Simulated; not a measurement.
# CH4ClSi: composite energy at a relaxed geometry

A script is to give a composite energy at a relaxed geometry; the system is CH4ClSi.

All numbers are computed with an electronic-structure code through its Python package. The levels of theory stand in the script.

## 1. The system

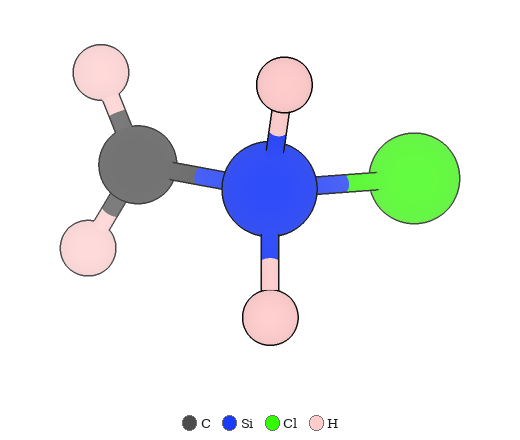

The starting structure, viewed from a chosen angle; carbon dark grey, silicon blue, chlorine green, hydrogen pink.

No structure file is read: the coordinates are typed or built in the script.

## 2. The script

composite_ch4clsi.py reads:

```python
'''A composite energy for CH4ClSi: DFT geometry, MP2 basis limit, coupled-cluster correction.'''

import dft as az
from ase import Atoms
import numpy as np

atoms = Atoms(['C', 'Si', 'Cl', 'H', 'H', 'H', 'H'], positions=[
    (-0.9151, 0.0267, -0.5409),
    (0.6532, 0.0816, 0.2301),
    (0.46, -1.3805, 1.6303),
    (-1.0691, -0.5729, -1.3964),
    (-1.7534, 0.6776, -0.1651),
    (0.928, 1.388, 0.9117),
    (1.7576, -0.2885, -0.7154),
])
mol = az.Crystal.molecule_from_ase(atoms)

model = (
    mol.calculation()
    .basis(gaussian='def2-SVP')
    .functional('r2scan', dispersion='d3bj')
    .spin('collinear', total=1)
    .scf(lower_state_search='standard')
)
symbols = [site.symbol for site in mol.cartesian_sites]
start = np.array([site.position_ang for site in mol.cartesian_sites], dtype=float)
summary = model.relax(force_tolerance=0.01).run(threads=1).report
end = np.array(summary['positions_ang'])
print('final positions (A) and the move of each atom')
for symbol, xyz, old in zip(symbols, end, start):
    print(f'{symbol:2s} {xyz[0]:10.5f} {xyz[1]:10.5f} {xyz[2]:10.5f}   {np.linalg.norm(xyz - old):7.4f}')

minimum = az.Crystal.molecule()
for symbol, place in zip(symbols, end):
    minimum = minimum.atom(symbol, place.tolist())
at_minimum = minimum.calculation().spin('collinear', total=1)
# MP2 extrapolated to the basis limit, plus the small-basis difference CCSD(T) - MP2
level = lambda method, basis: at_minimum.basis(gaussian=basis).correlation(method).run(threads=1).report
small, large, cluster = level('mp2', 'cc-pVDZ'), level('mp2', 'cc-pVTZ'), level('ccsd_t', 'cc-pVDZ')
corr = lambda each: (each['free_energy_ev'] - each['reference_energy_ev']) / 27.211386246
mp2_limit = (27 * corr(large) - 8 * corr(small)) / 19
pieces = {'HF / cc-pVTZ': large['reference_energy_ev'] / 27.211386246, 'MP2 correlation, DZ-TZ limit': mp2_limit, 'CCSD(T) - MP2 / cc-pVDZ': corr(cluster) - corr(small)}
for name, value in pieces.items():
    print(f'{name:32s} {value:14.6f} Ha')
print(f'{"sum":32s} {sum(pieces.values()):14.6f} Ha')
print('T1 diagnostic', round(cluster['correlation']['coupled_cluster']['t1_diagnostic'], 4))
```

## 3. What the engine is handed

The package turns the script's settings into the engine's input (first run):

```yaml
crystal:
  periodic: [false, false, false]
  atoms:
    - { symbol: C, position_ang: [-0.9151, 0.0267, -0.5409] }
    - { symbol: Si, position_ang: [0.6532, 0.0816, 0.2301] }
    - { symbol: Cl, position_ang: [0.46, -1.3805, 1.6303] }
    - { symbol: H, position_ang: [-1.0691, -0.5729, -1.3964] }
    - { symbol: H, position_ang: [-1.7534, 0.6776, -0.1651] }
    - { symbol: H, position_ang: [0.928, 1.388, 0.9117] }
    - { symbol: H, position_ang: [1.7576, -0.2885, -0.7154] }
basis:
  gaussian:
    orbitals: def2-SVP
hamiltonian:
  xc: r2scan
  dispersion: d3bj
magnetization:
  spin_polarized: true
  initial_magnetization: 1.0
scf:
  lower_state_search: standard
relax:
  f_tol: 0.01
```

## 4. Running it

Launch:

```
$ python composite_ch4clsi.py
```

What it wrote:

```text
DeckWarning: the engine holds no damping parameters fitted to this dispersion correction and functional, so the run takes those fitted to r2scan beside the three-body term, which d3bj leaves out (hamiltonian.dispersion, under Limitations)
final positions (A) and the move of each atom
C    -0.95752    0.09234   -0.60725    0.1025
Si    0.66495    0.05168    0.26605    0.0482
Cl    0.62480   -1.40576    1.75942    0.2109
H    -1.17009   -0.53060   -1.48367    0.1400
H    -1.80984    0.67422   -0.23791    0.0922
H     0.94449    1.35474    0.92990    0.0413
H     1.76442   -0.30461   -0.67225    0.0466
HF / cc-pVTZ                        -788.692348 Ha
MP2 correlation, DZ-TZ limit          -0.498313 Ha
CCSD(T) - MP2 / cc-pVDZ               -0.056368 Ha
sum                                 -789.247029 Ha
T1 diagnostic 0.0101
```

(Warnings from the package without file and line.)

Wall time 47 s (1 thread of Arm Neoverse V2, shared host); peak memory 0.38 GiB.

## 5. How the relaxation of run 0 went

The steps of the relaxation:

| step | energy from step 1 (eV) | largest force component (eV/Å) |
| --- | --- | --- |
| 1 | 0.0000 | 2.1403 |
| 2 | -0.1853 | 1.5433 |
| 3 | -0.2531 | 0.6041 |
| 4 | -0.2676 | 0.3599 |
| 5 | -0.2722 | 0.0326 |
| 6 | -0.2725 | 0.0084 |

Step 1 is the start.

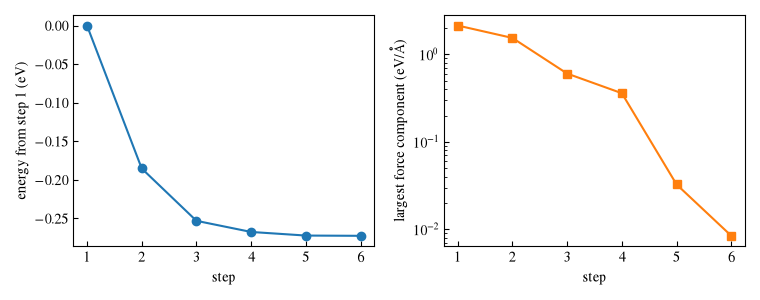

Energy and largest force along the relaxation.

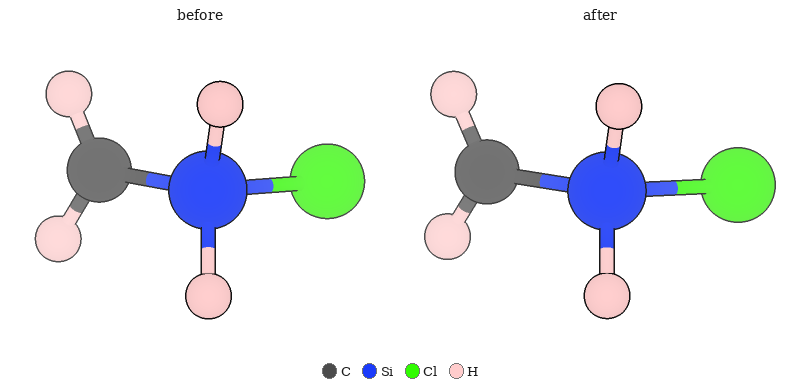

Before and after, at one scale.

Before: Bond lengths: C1–Si2 1.748 Å, Si2–Cl3 2.034 Å, C1–H4 1.056 Å, C1–H5 1.126 Å, Si2–H6 1.499 Å, Si2–H7 1.500 Å. Angles: C1–Si2–Cl3 101.3°, C1–Si2–H6 113.1°, C1–Si2–H7 112.0°, Cl3–Si2–H6 109.3°, Cl3–Si2–H7 109.1°, H6–Si2–H7 111.5°, Si2–C1–H4 120.4°, Si2–C1–H5 120.2°, H4–C1–H5 119.3°.

After: Bond lengths: C1–Si2 1.843 Å, Si2–Cl3 2.087 Å, C1–H4 1.096 Å, C1–H5 1.096 Å, Si2–H6 1.489 Å, Si2–H7 1.489 Å. Angles: C1–Si2–Cl3 109.7°, C1–Si2–H6 110.9°, C1–Si2–H7 110.9°, Cl3–Si2–H6 107.2°, Cl3–Si2–H7 107.3°, H6–Si2–H7 110.6°, Si2–C1–H4 122.5°, Si2–C1–H5 122.5°, H4–C1–H5 114.9°.

Run 0 is this relaxation; the runs after it count from 1.

## 6. Run by run

From the records of these 3 runs:

```
run    basis  method  energy (eV)  <S²>  iterations in all  CPU time (s)
  1  cc-pVDZ     mp2  -21469.5595  0.76                 13          0.76
  2  cc-pVTZ     mp2  -21473.7531  0.76                 11           2.8
  3  cc-pVDZ  ccsd_t  -21471.0933  0.76                 40           5.2
```

## 7. What came out

| quantity | value |
| --- | --- |
| T1 diagnostic | 0.0101 |
| composite energy | -789.247029 Ha |
| runs compared | 3 |

What this shows: In CPU time, run 3 cost about 6.9 times as much as run 1. A T1 diagnostic under about 0.02 supports a single-reference treatment, as here. Run 0: After 5 moves the largest shift is 0.211 Å, of atom 3 (Cl). The sum leaves out core correlation, relativity, the Hartree-Fock basis error and zero-point energy; a DZ-TZ extrapolation is rough. The species is open-shell (spin multiplicity 2). Inner cores stay frozen, so this is valence correlation. For Al to Cl the sets with a tight d function, cc-pV(X+d)Z, are usual. An extrapolation from small basis sets is rough. A dispersion term here runs with damping parameters fitted for another variant or functional.
